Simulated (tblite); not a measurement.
C7H18PSi (charge +1): geometry relaxation (part 1 of 4)

- system: C7H18PSi, charge +1
- method: GFN2-xTB geometry optimisation, gas phase (tblite 0.8.0)

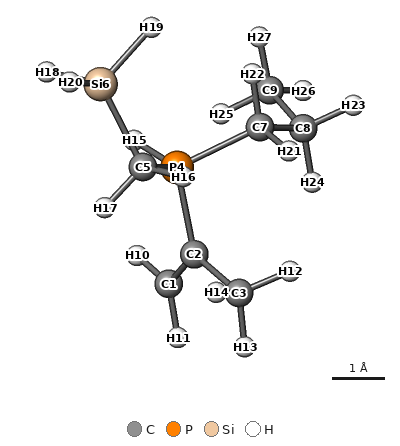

Figure 1. The starting structure (ball-and-stick view, seen at a tilt; atoms are numbered from 1 in the order of the input).

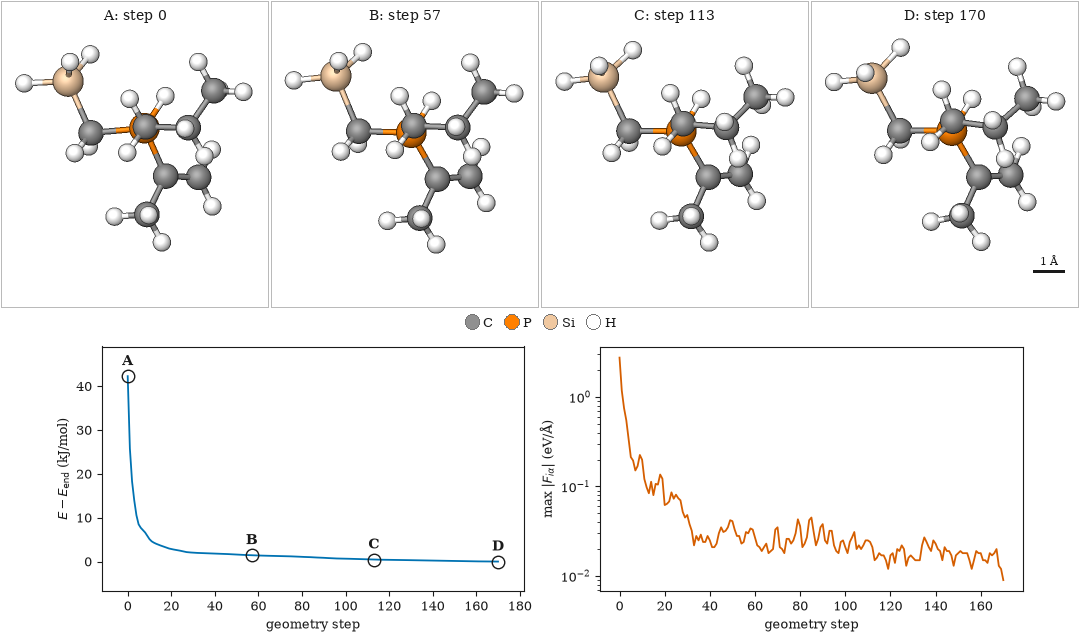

Figure 2. Frames of the relaxation (ball-and-stick view, seen at a tilt) above the curves, on which the letters mark them (steps are counted from 0).

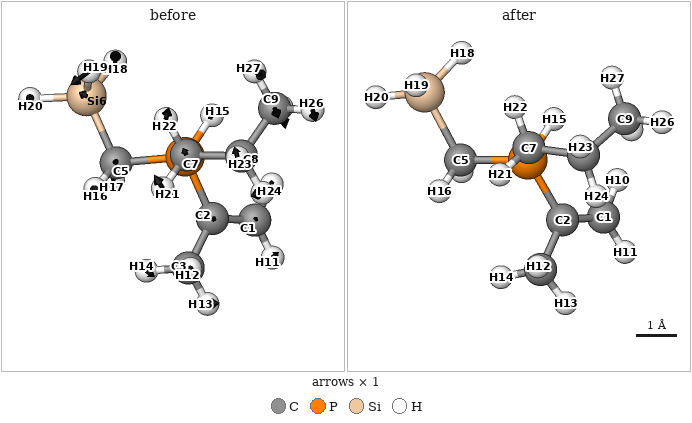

Figure 3. Before (left) and after (right) the relaxation, at one scale (ball-and-stick view, seen at a tilt). The black arrows give the displacements, at true length. The largest move after the best rigid fit is that of H19, 0.64 Å. By element the largest moves are H 0.64 Å, C 0.34 Å, Si 0.26 Å, P 0.12 Å. Among the contacts that change: C5–Si6 1.844 → 1.947 Å, C2–P4 1.763 → 1.809 Å, Si6–H19 1.494 → 1.463 Å, Si6–H20 1.482 → 1.454 Å. Among the angles that change: C2–P4–C5 104.1° → 112.1°, C5–P4–H15 115.1° → 107.4°, C2–P4–C7 105.3° → 112.2°. Over 170 geometry steps the energy falls by 42.3 kJ/mol. Largest force component: 2.8 eV/Å at the start, 0.009 eV/Å at the end. (Atoms are counted from 1 in the order of the input.)

The input that produced these results follows, with the program's output.

**The input**
```
{"job": {"kind": "relax", "xc": "GFN2-xTB", "basis": "xTB"}, "charge": 1, "multiplicity": 1}
C     -0.889100    -1.502800    -2.165500
C     -1.068800    -1.010200    -0.933800
C     -1.993200    -1.666100     0.054300
P     -0.171100     0.421800    -0.433700
C     -1.441100     1.553100     0.150400
Si    -0.715300     3.244600     0.261700
C      0.737300    -0.076800     1.050300
C      1.782500    -1.168000     0.835800
C      2.884400    -0.739000    -0.117700
H     -0.221200    -1.026000    -2.860100
H     -1.434100    -2.380800    -2.514000
H     -1.462000    -2.021700     0.931600
H     -2.523600    -2.522100    -0.377300
H     -2.763500    -0.953700     0.374900
H      0.619400     0.905700    -1.486200
H     -1.851000     1.228600     1.116000
H     -2.260100     1.570200    -0.577700
H     -0.170300     3.669800    -1.049500
H      0.392300     3.267900     1.263900
H     -1.737300     4.224200     0.699800
H      0.022100    -0.404200     1.823000
H      1.234600     0.809200     1.462300
H      2.228900    -1.433900     1.808400
H      1.290100    -2.080900     0.434700
H      2.487900    -0.529400    -1.116400
H      3.623700    -1.525700    -0.202600
H      3.378400     0.172700     0.246000
```

The first line tells a small driver script what to run in tblite; the rest is the geometry in Å.

Command:
```bash
OMP_NUM_THREADS=1 python <driver script> task.json out
```

**The program's output**
```
step      E/eV     max force
  0    -761.15304    2.930
  1    -761.32416    1.255
  2    -761.40180    0.810
  3    -761.44655    0.655
  4    -761.48177    0.451
  5    -761.50323    0.226
  6    -761.51152    0.196
  7    -761.51724    0.186
  8    -761.52264    0.199
  9    -761.53071    0.241
 10    -761.53836    0.212
 11    -761.54352    0.155
 12    -761.54665    0.113
 13    -761.54915    0.104
 14    -761.55132    0.118
 15    -761.55325    0.086
 16    -761.55506    0.110
 17    -761.55696    0.110
 18    -761.55890    0.137
 19    -761.56054    0.123
 20    -761.56178    0.075
 21    -761.56277    0.072
 22    -761.56368    0.070
 23    -761.56460    0.090
 24    -761.56560    0.076
 25    -761.56676    0.094
 26    -761.56797    0.088
 27    -761.56894    0.078
 28    -761.56953    0.054
 29    -761.56993    0.047
 30    -761.57030    0.052
 31    -761.57064    0.044
 32    -761.57090    0.037
 33    -761.57108    0.022
 34    -761.57125    0.028
 35    -761.57145    0.027
 36    -761.57165    0.030
 37    -761.57185    0.025
 38    -761.57204    0.029
 39    -761.57224    0.032
 40    -761.57244    0.030
 41    -761.57259    0.024
 42    -761.57271    0.027
 43    -761.57286    0.028
 44    -761.57307    0.032
 45    -761.57334    0.040
 46    -761.57365    0.039
 47    -761.57395    0.041
 48    -761.57425    0.041
 49    -761.57459    0.044
 50    -761.57495    0.043
 51    -761.57527    0.047
 52    -761.57550    0.036
 53    -761.57568    0.028
 54    -761.57582    0.023
 55    -761.57598    0.034
 56    -761.57613    0.037
 57    -761.57631    0.032
 58    -761.57652    0.035
 59    -761.57676    0.036
 60    -761.57701    0.037
 61    -761.57722    0.030
 62    -761.57738    0.024
 63    -761.57750    0.022
 64    -761.57761    0.021
 65    -761.57772    0.023
 66    -761.57781    0.020
 67    -761.57791    0.023
 68    -761.57804    0.025
 69    -761.57821    0.033
 70    -761.57839    0.035
 71    -761.57853    0.021
 72    -761.57864    0.021
 73    -761.57875    0.020
 74    -761.57889    0.028
 75    -761.57905    0.030
 76    -761.57922    0.028
 77    -761.57939    0.028
 78    -761.57962    0.034
 79    -761.57992    0.044
 80    -761.58022    0.039
 81    -761.58041    0.025
 82    -761.58054    0.027
 83    -761.58070    0.029
 84    -761.58097    0.044
 85    -761.58132    0.049
 86    -761.58163    0.033
 87    -761.58182    0.029
 88    -761.58197    0.032
 89    -761.58216    0.047
 90    -761.58245    0.050
 91    -761.58286    0.031
 92    -761.58307    0.030
 93    -761.58338    0.034
 94    -761.58368    0.034
 95    -761.58394    0.026
 96    -761.58407    0.022
 97    -761.58415    0.020
 98    -761.58425    0.026
 99    -761.58437    0.028
100    -761.58451    0.022
101    -761.58465    0.022
102    -761.58479    0.025
103    -761.58496    0.031
104    -761.58515    0.039
105    -761.58536    0.029
106    -761.58557    0.024
107    -761.58569    0.024
108    -761.58586    0.030
109    -761.58607    0.031
110    -761.58628    0.029
111    -761.58645    0.026
112    -761.58656    0.023
113    -761.58666    0.018
114    -761.58677    0.021
115    -761.58687    0.024
116    -761.58695    0.024
117    -761.58701    0.020
118    -761.58708    0.017
119    -761.58716    0.017
120    -761.58725    0.018
121    -761.58733    0.018
122    -761.58740    0.017
123    -761.58747    0.021
124    -761.58757    0.022
125    -761.58767    0.024
126    -761.58775    0.021
127    -761.58782    0.016
128    -761.58789    0.020
129    -761.58798    0.022
130    -761.58808    0.020
131    -761.58817    0.017
132    -761.58824    0.017
133    -761.58831    0.020
134    -761.58843    0.028
135    -761.58859    0.030
136    -761.58877    0.029
137    -761.58891    0.028
138    -761.58901    0.027
139    -761.58911    0.026
140    -761.58924    0.024
141    -761.58934    0.020
142    -761.58940    0.019
143    -761.58946    0.017
144    -761.58953    0.023
145    -761.58961    0.021
146    -761.58969    0.019
147    -761.58975    0.018
148    -761.58981    0.017
149    -761.58989    0.023
150    -761.58998    0.022
151    -761.59007    0.021
152    -761.59014    0.018
153    -761.59023    0.020
154    -761.59032    0.023
155    -761.59041    0.019
156    -761.59048    0.015
157    -761.59055    0.019
158    -761.59063    0.020
159    -761.59073    0.021
160    -761.59084    0.023
161    -761.59093    0.018
162    -761.59100    0.015
163    -761.59105    0.015
164    -761.59111    0.018
165    -761.59116    0.017
166    -761.59120    0.021
167    -761.59124    0.021
168    -761.59128    0.013
169    -761.59131    0.013
170    -761.59134    0.010
```

**Trajectory as extended XYZ (Å, eV, eV/Å), 30 of the 171 frames kept, from step=0 to step=170**
```
27
Properties=species:S:1:pos:R:3:forces:R:3 step=0 energy=-761.15304
C    -0.8891   -1.5028   -2.1655   -0.3340  -0.1060   0.2360
C    -1.0688   -1.0102   -0.9338   -0.3020  -1.5330  -1.1550
C    -1.9932   -1.6661    0.0543   -0.3670   0.2800  -0.0200
P    -0.1711    0.4218   -0.4337   -0.4020  -0.1760   0.9410
C    -1.4411    1.5531    0.1504   -0.6340  -0.7230  -0.3430
Si   -0.7153    3.2446    0.2617    0.8770   2.7510   0.4970
C     0.7373   -0.0768    1.0503    0.6580   0.2580   0.5410
C     1.7825   -1.1680    0.8358   -0.1040  -0.6870  -0.1070
C     2.8844   -0.7390   -0.1177    0.0320   0.4460   0.0020
H    -0.2212   -1.0260   -2.8601    0.0620  -0.0350  -0.1600
H    -1.4341   -2.3808   -2.5140    0.2810   0.3600   0.0990
H    -1.4620   -2.0217    0.9316    0.0670   0.0190   0.0820
H    -2.5236   -2.5221   -0.3773    0.2950   0.2460  -0.0750
H    -2.7635   -0.9537    0.3749    0.1660  -0.1370   0.0450
H     0.6194    0.9057   -1.4862   -0.3340  -0.0920   0.4310
H    -1.8510    1.2286    1.1160    0.2440  -0.1230  -0.2900
H    -2.2601    1.5702   -0.5777    0.0720  -0.1340   0.0720
H    -0.1703    3.6698   -1.0495   -0.1190  -0.2920   0.2100
H     0.3923    3.2679    1.2639   -0.3200  -0.1820  -0.3310
H    -1.7373    4.2242    0.6998    0.1960  -0.4390  -0.1390
H     0.0221   -0.4042    1.8230   -0.0930   0.1170  -0.3800
H     1.2346    0.8092    1.4623    0.0140   0.0750  -0.0480
H     2.2289   -1.4339    1.8084   -0.1980   0.1090  -0.3050
H     1.2901   -2.0809    0.4347    0.2470   0.4120   0.2210
H     2.4879   -0.5294   -1.1164    0.0010  -0.0950   0.0990
H     3.6237   -1.5257   -0.2026    0.0910  -0.0120  -0.0390
H     3.3784    0.1727    0.2460   -0.0990  -0.3090  -0.0850
27
Properties=species:S:1:pos:R:3:forces:R:3 step=6 energy=-761.51152
C    -0.8962   -1.5197   -2.1976    0.0060  -0.0700  -0.0040
C    -1.0746   -1.0835   -0.9580   -0.0580   0.0010  -0.0400
C    -2.0058   -1.6738    0.0522   -0.0130  -0.0740  -0.0550
P    -0.2204    0.3789   -0.3698   -0.0450   0.0770   0.0800
C    -1.4378    1.5978    0.1351   -0.0370  -0.1570  -0.0160
Si   -0.6782    3.3745    0.2808   -0.0670   0.0280   0.0360
C     0.7728   -0.0642    1.0786   -0.0420   0.0200   0.0360
C     1.7908   -1.1763    0.8323   -0.0260  -0.0240   0.0370
C     2.8877   -0.7367   -0.1221    0.0080   0.0140   0.0040
H    -0.2146   -1.0362   -2.8819   -0.0620  -0.0900   0.0100
H    -1.4287   -2.3903   -2.5464    0.0630   0.0460  -0.1220
H    -1.4599   -2.0142    0.9319   -0.0190  -0.0450   0.0000
H    -2.5169   -2.5230   -0.3875   -0.0940  -0.0930   0.0500
H    -2.7558   -0.9499    0.3803    0.0690  -0.0540  -0.0750
H     0.5524    0.8785   -1.3969    0.0110  -0.0100  -0.0100
H    -1.8285    1.2253    1.0871   -0.0140   0.1950   0.0120
H    -2.2619    1.5602   -0.5843    0.1080   0.1210   0.0200
H    -0.1647    3.6530   -1.0596    0.0330   0.0370   0.0090
H     0.4015    3.2534    1.2650   -0.0150   0.0490  -0.0340
H    -1.7709    4.2319    0.7095    0.0150   0.0230   0.0040
H     0.0155   -0.3905    1.8020    0.0860   0.0340   0.1560
H     1.2578    0.8355    1.4700   -0.0080  -0.0460  -0.0320
H     2.2264   -1.4398    1.7968    0.0560  -0.0370   0.0020
H     1.2953   -2.0693    0.4397   -0.0090   0.0620   0.0030
H     2.4829   -0.5374   -1.1142   -0.0030  -0.0050  -0.0070
H     3.6343   -1.5189   -0.2113    0.0380  -0.0120  -0.0380
H     3.3776    0.1610    0.2469    0.0190   0.0080  -0.0260
27
Properties=species:S:1:pos:R:3:forces:R:3 step=12 energy=-761.54665
C    -0.8946   -1.5407   -2.2095   -0.0040   0.0120  -0.0760
C    -1.0896   -1.1101   -0.9706    0.0630  -0.0460   0.0180
C    -2.0145   -1.7114    0.0372   -0.0320   0.0140   0.0090
P    -0.2408    0.3573   -0.3450   -0.0270   0.0310   0.0230
C    -1.4335    1.6108    0.1401   -0.0100   0.0010   0.0030
Si   -0.6853    3.3980    0.2825    0.0030  -0.0550  -0.0110
C     0.7737   -0.0675    1.1028    0.0020   0.0260  -0.0170
C     1.7963   -1.1746    0.8400   -0.0110  -0.0260  -0.0090
C     2.8899   -0.7368   -0.1235   -0.0120   0.0220  -0.0150
H    -0.2183   -1.0599   -2.8953    0.0740   0.0850   0.0110
H    -1.4149   -2.3969   -2.6045   -0.0350  -0.0500   0.0670
H    -1.4676   -2.0359    0.9225    0.0090  -0.0620  -0.0130
H    -2.5495   -2.5628   -0.3722    0.0210  -0.0180  -0.0340
H    -2.7423   -0.9659    0.3551   -0.0980  -0.0140   0.0280
H     0.5358    0.8642   -1.3694    0.0010  -0.0540   0.0310
H    -1.8453    1.2987    1.1029   -0.0560   0.0190  -0.0480
H    -2.2405    1.6047   -0.5965    0.0160  -0.0020   0.0490
H    -0.1538    3.6675   -1.0497    0.0120   0.0700  -0.0490
H     0.3984    3.2755    1.2549    0.0390   0.0580   0.0590
H    -1.7808    4.2503    0.7163    0.0240   0.0040  -0.0170
H     0.0503   -0.3735    1.8697    0.0630  -0.0130   0.0240
H     1.2681    0.8394    1.4609    0.0070   0.0310  -0.0430
H     2.2455   -1.4556    1.7934    0.0050  -0.0050   0.0090
H     1.2870   -2.0536    0.4392    0.0130  -0.0500  -0.0010
H     2.4797   -0.5413   -1.1135   -0.0270   0.0190  -0.0220
H     3.6415   -1.5149   -0.2255   -0.0350  -0.0140   0.0260
H     3.3851    0.1616    0.2361   -0.0020   0.0160   0.0000
27
Properties=species:S:1:pos:R:3:forces:R:3 step=18 energy=-761.55890
C    -0.8912   -1.5412   -2.2163    0.0170   0.0250   0.0740
C    -1.0888   -1.1251   -0.9715   -0.0630   0.0220   0.0530
C    -2.0233   -1.7297    0.0279   -0.0210  -0.0510   0.0230
P    -0.2565    0.3451   -0.3270    0.0150  -0.0370  -0.0140
C    -1.4341    1.6147    0.1436    0.0040   0.1360   0.0190
Si   -0.6718    3.4022    0.2790    0.0350   0.0080  -0.0220
C     0.7766   -0.0662    1.1092    0.0310  -0.0480   0.0240
C     1.7954   -1.1765    0.8395    0.0390   0.0110  -0.0180
C     2.8834   -0.7333   -0.1285    0.0010  -0.0170  -0.0060
H    -0.2058   -1.0485   -2.8876   -0.0060  -0.0030   0.0080
H    -1.4107   -2.4028   -2.6037    0.0260   0.0170  -0.0040
H    -1.4763   -2.0653    0.9101   -0.0100  -0.0060   0.0020
H    -2.5540   -2.5828   -0.3835    0.0150  -0.0180  -0.0740
H    -2.7610   -0.9927    0.3497    0.0020  -0.0270   0.0020
H     0.5312    0.8378   -1.3461    0.0160   0.0050  -0.0110
H    -1.8762    1.3303    1.0989    0.0070  -0.0540   0.0360
H    -2.2352    1.6227   -0.5949   -0.0270  -0.0130  -0.0730
H    -0.1479    3.7001   -1.0557   -0.0100  -0.0110   0.0490
H     0.4053    3.3103    1.2677   -0.0130   0.0110  -0.0200
H    -1.7701    4.2550    0.7086    0.0170  -0.0110  -0.0180
H     0.0886   -0.3687    1.9066   -0.0410   0.0200   0.0130
H     1.2767    0.8503    1.4354    0.0200   0.0040  -0.0190
H     2.2524   -1.4610    1.7893   -0.0100   0.0290  -0.0080
H     1.2914   -2.0607    0.4410   -0.0150   0.0120   0.0020
H     2.4696   -0.5355   -1.1177    0.0050  -0.0100   0.0170
H     3.6302   -1.5168   -0.2254   -0.0100   0.0190  -0.0310
H     3.3823    0.1647    0.2300   -0.0210  -0.0160  -0.0030
```

Run time: the GFN2-xTB geometry optimisation behind this (27 atoms in its input) took 1.6 s of wall time on one thread of Arm Neoverse V2, with a peak memory of 0.19 GiB. The host was shared with other jobs.
